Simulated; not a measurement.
**F3HOTi···PH3: density, localisation and related maps**

```xyz
10

Ti   -0.1007    0.1071    0.0498
O    -0.2005    0.2804    1.8985
H    -0.6914   -0.2709    2.5199
F     1.5461    0.2055   -0.5207
F    -0.9366    1.4594   -0.6448
F    -0.9136   -1.3199   -0.5262
P     1.7021   -2.7462    1.3712
H     0.6053   -3.1906    0.5739
H     2.3866   -2.1398    0.2764
H     1.0511   -1.5440    1.7758
```

Not at a stationary point (largest force 1.9 eV/Å).

These are results of RKS B3LYP-D4/def2-SVP, not measurements.

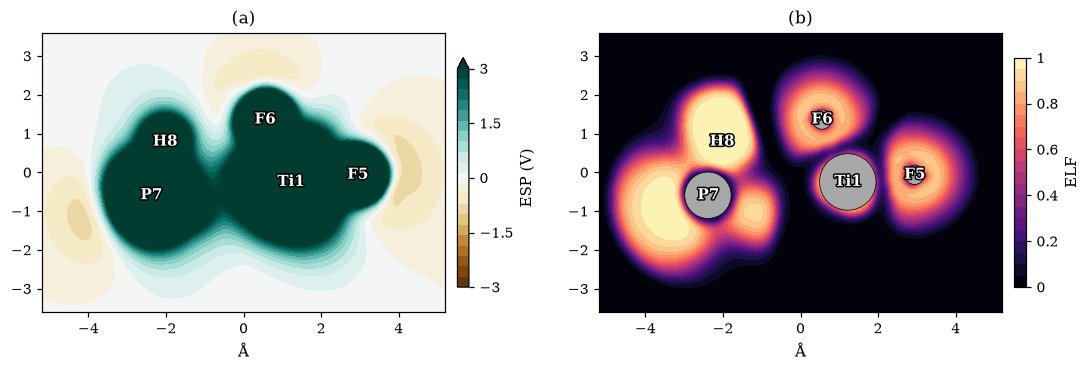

Figure 1. (a) molecular electrostatic potential; (b) electron localisation function on the plane of atoms F5, Ti1 and F6. Grey discs cover the atomic cores in the ELF map.

Describe what can be read from this map.

Answer.
- The section cuts through Ti, F, P and H sites.
- Ti–F (1.73 Å): the ELF peaks at about 0.85 in the valence shell of F, 0.5 Å from its nucleus, and drops to about 0.20 between the two atoms.
- P–H (1.43 Å): the ELF climbs to about 1 towards the hydrogen, as it does in any bond to H.
- The ELF also peaks beside P7, away from the bonds: lone-pair regions.
- Outside the dense part of the complex the potential is most negative (−0.9 V) near F5.

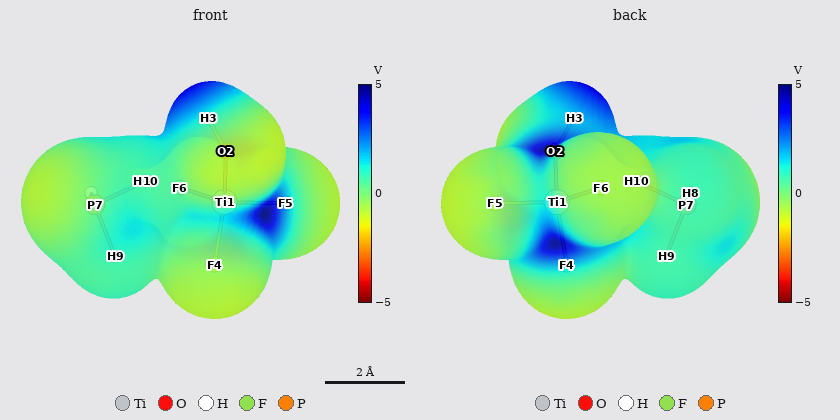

Figure 2. The electrostatic potential painted on the density surface at 0.004 e/bohr³, seen from the front and from behind; red is negative and blue positive.

Describe the electrostatic potential map.

Answer. The most negative region (about −1.0 V) lies over O2, the most positive (about +4.4 V) over Ti1. O2 is a likely acceptor of a hydrogen bond.

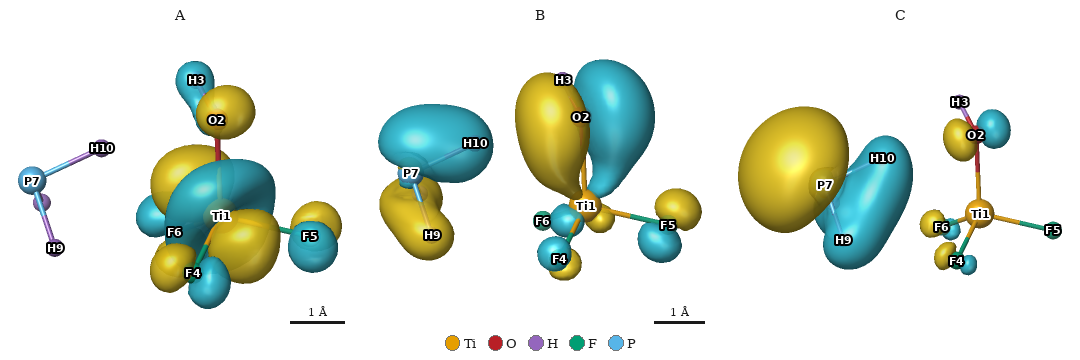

Figure 3. Three frontier orbitals at ±0.1 Å⁻³ᐟ² (yellow and cyan are the two phases), in no order.

Which picture is the HOMO−1, the HOMO and the LUMO?

Answer. B is the HOMO−1 (−9.42 eV). By Hirshfeld shares it lies mainly on O2 (about 60 %), P7 (about 15 %) and Ti1 (about 10 %). C is the HOMO (−7.61 eV). It lies mainly on P7 (about 80 %); largely a lone pair of P7. A is the LUMO (−3.07 eV). Its weight (Hirshfeld) is mainly on Ti1 (about 80 %) and F6 (about 5 %).

What is the HOMO–LUMO gap?

Answer. 4.54 eV between the orbital energies.

The B3LYP-D4/def2-SVP relaxation behind this (10 atoms in its input) took 31 s (wall time) on 4 threads of Arm Neoverse V1, with a peak memory of 0.35 GiB. Command: `dft run input.yaml --threads 4 --pin off --max-ram 5120MiB --backend cpu --events-out ev --progress --plain --runs-dir out`. The host was shared, and the program was a development build.
